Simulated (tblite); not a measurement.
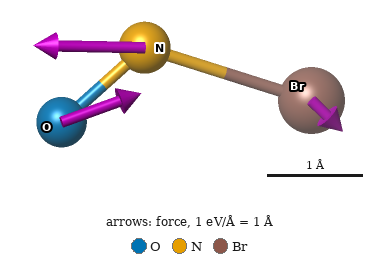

Starting geometry of NOBr with the computed forces as purple arrows. Style: ball-and-stick. Shown at a tilt.

Method: tblite, GFN2-xTB geometry optimisation, gas phase. 

**What follows when this structure is relaxed?**

It isn't relaxed: the largest force vector, on the N atom, is 1.20 eV/Å. The final displacements follow the starting forces only in part (cosine between the two patterns 0.79). Over 7 geometry steps the energy falls by 0.039 eV. The largest move after the best rigid fit is that of the N atom, 0.051 Å. By element the largest moves are N 0.051 Å, Br 0.036 Å, O 0.015 Å. Near-neighbour distances that change, for instance: Br–N 1.898 → 1.982 Å, N–O 1.177 → 1.158 Å. Bond angles that change, for instance: O–N–Br 120.6° → 116.9°.

Cost: the GFN2-xTB geometry optimisation behind this (3 atoms in its input) needed 0.02 s of wall time on one thread of Arm Neoverse V1, with a peak memory of 0.18 GiB. The host was shared, so the time is rough.
